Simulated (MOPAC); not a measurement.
Energy and gradient calculation of BBrF

System: BBrF, multiplicity 2.
Method: PM6, unrestricted, COSMO solvent (MOPAC 23.2.5).

The geometry comes from this level: GFN2-xTB.

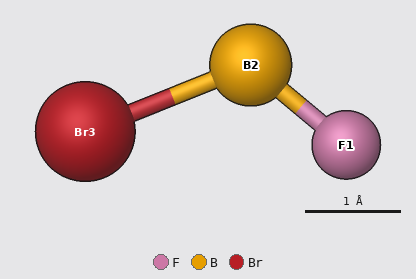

**Figure 1.** The structure as given in the input (ball-and-stick view, seen on its broad side; atoms are numbered from 1 in the order of the input).

### The input (run.mop)
```
PM6 GRADIENTS DOUBLET 1SCF EPS=3 DISP AUX(PRECISION=6) T=10M THREADS=1
job BBrF

F     -0.356430 +1     1.241010 +1    -0.068240 +1
B      0.434870 +1     0.251810 +1     0.268200 +1
Br    -0.078440 +1    -1.492820 +1    -0.199960 +1
```

Hardware: 1 thread of Arm Neoverse N1, 98 GiB of memory available, shared host.

Command:
```bash
mopac run.mop
```

### Log
```
MOPAC v23.2.5
PM6 CALCULATION RESULTS

 *  PM6        - The PM6 Hamiltonian to be used
 *  DOUBLET    - SPIN STATE DEFINED AS A DOUBLET
 *  EPS=3      - USE COSMO IMPLICIT SOLVATION MODEL
 *  1SCF       - DO 1 SCF AND THEN STOP
 *  THREADS=1  - MULTI-THREADING NOT USED
 *  AUX        - OUTPUT AUXILIARY INFORMATION
 *  GRADIENTS  - ALL GRADIENTS TO BE PRINTED
 *  DISP       - PRINT DISPERSION AND HYDROGEN BOND ENERGIES
PM6 GRADIENTS DOUBLET 1SCF EPS=3 DISP AUX(PRECISION=6) T=10M THREADS=1
 job BBrF

   ATOM   CHEMICAL          X               Y               Z
  NUMBER   SYMBOL      (ANGSTROMS)     (ANGSTROMS)     (ANGSTROMS)

     1       F         -0.35643000  *   1.24101000  *  -0.06824000  *
     2       B          0.43487000  *   0.25181000  *   0.26820000  *
     3      Br         -0.07844000  *  -1.49282000  *  -0.19996000  *

          CARTESIAN COORDINATES

    NO.       ATOM           X           Y           Z

     1         F         -0.3564      1.2410     -0.0682
     2         B          0.4349      0.2518      0.2682
     3        Br         -0.0784     -1.4928     -0.2000

           Empirical Formula: F B Br  =     3 atoms

      MOLECULAR POINT GROUP   :   Cs

 DOUBLET STATE CALCULATION

          UHF CALCULATION, NO. OF ALPHA ELECTRONS =    9
                           NO. OF BETA  ELECTRONS =    8

 -------------------------------------------------------------------------------
 PM6 GRADIENTS DOUBLET 1SCF EPS=3 DISP AUX(PRECISION=6) T=10M THREADS=1
 job BBrF

     1SCF WAS SPECIFIED, SO BFGS WAS NOT USED
     SCF FIELD WAS ACHIEVED

                              PM6 CALCULATION

          FINAL HEAT OF FORMATION =        -65.23763 KCAL/MOL =    -272.95424 KJ/MOL

          TOTAL ENERGY            =     -17418.72391 KCAL/MOL = ELECTRONIC ENERGY + CORE-CORE REPULSION + SOLVATION ENERGY
          ENERGY OF ATOMS         =      17353.48628 KCAL/MOL
                              SUM =        -65.23763 KCAL/MOL
          DISPERSION ENERGY       =          0.00000 KCAL/MOL
                              SUM =        -65.23763 KCAL/MOL = FINAL HEAT OF FORMATION

          VAN DER WAALS AREA      =         88.03 SQUARE ANGSTROMS

          TOTAL ENERGY            =       -755.34736 EV
          ELECTRONIC ENERGY       =       -784.03498 EV
          CORE-CORE REPULSION     =         28.68762 EV

          DIELECTRIC ENERGY       =         -0.07951 EV
          COSMO AREA              =         88.03 SQUARE ANGSTROMS
          COSMO VOLUME            =         71.84 CUBIC ANGSTROMS

          GRADIENT NORM           =         44.73407          =       25.82723 PER ATOM
          IONIZATION POTENTIAL    =          8.960195 EV
          ALPHA SOMO LUMO (EV)    =         -8.960 -0.232
          BETA  SOMO LUMO (EV)    =        -11.139 -1.581
          NO. OF ALPHA ELECTRONS  =          9
          NO. OF BETA  ELECTRONS  =          8
          MOLECULAR WEIGHT        =        109.7124         POINT GROUP:  Cs

          MOLECULAR DIMENSIONS (Angstroms)

            Atom       Atom       Distance
           Br     3    F     1     2.75108
            B     2    F     1     0.78865
           Br     3    B     2     0.00000

          SCF CALCULATIONS        =          2

          WALL-CLOCK TIME         =      0.008 SECONDS
          COMPUTATION TIME        =      0.015 SECONDS

          LARGEST ATOMIC GRADIENTS

          Atom     Label                     Cartesian Gradients           Cartesian Coordinates       |Gradient|
                                           X          Y          Z        X          Y          Z

             3      Br                  -5.635     28.276     -0.138   -0.07844   -1.49282   -0.19996     28.832
             2       B                  19.809    -14.983      9.432    0.43487    0.25181    0.26820     26.568
             1       F                 -14.174    -13.293     -9.294   -0.35643    1.24101   -0.06824     21.541

       FINAL  POINT  AND  DERIVATIVES

   PARAMETER     ATOM    TYPE            VALUE        GRADIENT
      1          1  F    CARTESIAN X    -0.356430    -14.174200  KCAL/ANGSTROM
      2          1  F    CARTESIAN Y     1.241010    -13.293259  KCAL/ANGSTROM
      3          1  F    CARTESIAN Z    -0.068240     -9.294033  KCAL/ANGSTROM
      4          2  B    CARTESIAN X     0.434870     19.808802  KCAL/ANGSTROM
      5          2  B    CARTESIAN Y     0.251810    -14.982836  KCAL/ANGSTROM
      6          2  B    CARTESIAN Z     0.268200      9.431840  KCAL/ANGSTROM
      7          3 Br    CARTESIAN X    -0.078440     -5.634603  KCAL/ANGSTROM
      8          3 Br    CARTESIAN Y    -1.492820     28.276095  KCAL/ANGSTROM
      9          3 Br    CARTESIAN Z    -0.199960     -0.137807  KCAL/ANGSTROM

   ATOM   CHEMICAL          X               Y               Z
  NUMBER   SYMBOL      (ANGSTROMS)     (ANGSTROMS)     (ANGSTROMS)

     1       F         -0.35643000  *   1.24101000  *  -0.06824000  *
     2       B          0.43487000  *   0.25181000  *   0.26820000  *
     3      Br         -0.07844000  *  -1.49282000  *  -0.19996000  *

                             CARTESIAN COORDINATES

   1    F       -0.356430000     1.241010000    -0.068240000
   2    B        0.434870000     0.251810000     0.268200000
   3   Br       -0.078440000    -1.492820000    -0.199960000

           Empirical Formula: F B Br  =     3 atoms

      MOLECULAR POINT GROUP   :   Cs

          ALPHA EIGENVALUES
 -41.80269 -28.28311 -18.77689 -16.81146 -16.54893 -14.31857 -11.41588 -11.32728
  -8.96019  -0.23192   0.35080   2.90831 113.37863 113.53920 113.58823 114.15463
 114.15662

           BETA EIGENVALUES
 -41.67888 -27.02701 -18.55669 -16.75141 -16.61182 -13.41196 -11.28926 -11.13917
  -1.58081   0.46905   1.20010   3.61957 114.13096 114.14291 114.44667 114.47489
 114.55849

              NET ATOMIC CHARGES AND DIPOLE CONTRIBUTIONS

  ATOM NO.   TYPE          CHARGE      No. of ELECS.   s-Pop       p-Pop       d-Pop
    1          F          -0.271412        7.2714     1.94462     5.32679
    2          B           0.507175        2.4928     1.33677     1.15605
    3         Br          -0.235763        7.2358     1.97474     5.25771     0.00331
 DIPOLE           X         Y         Z       TOTAL
 POINT-CHG.     1.613     0.686     0.969     2.003
 HYBRID        -0.609     0.216    -0.320     0.722
 SUM            1.003     0.903     0.648     1.497

          ATOMIC ORBITAL ELECTRON POPULATIONS

     Atom    s        px        py        pz      x^2-y^2     xz        z^2       yz        xy
    1  F   1.94462   1.75350   1.70116   1.87212
    2  B   1.33677   0.39185   0.51118   0.25302
    3 Br   1.97474   1.87569   1.51014   1.87188   0.00134   0.00008   0.00047   0.00064   0.00079

                    (SZ)    =    0.500000
                    (S**2)  =    0.755633

          ATOMIC ORBITAL SPIN POPULATIONS

    Atom   Total    s     px     py     pz   x^2-y^2  xz     z^2    yz     xy
         Atomic
    1  F  0.0472  0.000  0.044 -0.003  0.006
    2  B  0.6830  0.469  0.172 -0.020  0.062
    3 Br  0.2698 -0.000  0.077  0.156  0.037 -0.000  0.000 -0.000  0.000  0.000

 *                    *
 * JOB ENDED NORMALLY *
 *                    *

 TOTAL JOB TIME:             0.02 SECONDS

 == MOPAC DONE ==
```

### Results in brief

| quantity | value |
| --- | --- |
| outcome | converged |
| total energy | −27.758503 hartree |
| dispersion energy | 0.000000 hartree |
| heat of formation | −65.24 kcal/mol |
| basis functions | 17 |
| largest force | 1.250 eV/Å |
| ⟨S²⟩ | 0.756 |
| dipole moment | 1.50 D |
| peak memory | 0.11 GiB |

MOPAC's energies along a path are heats of formation.
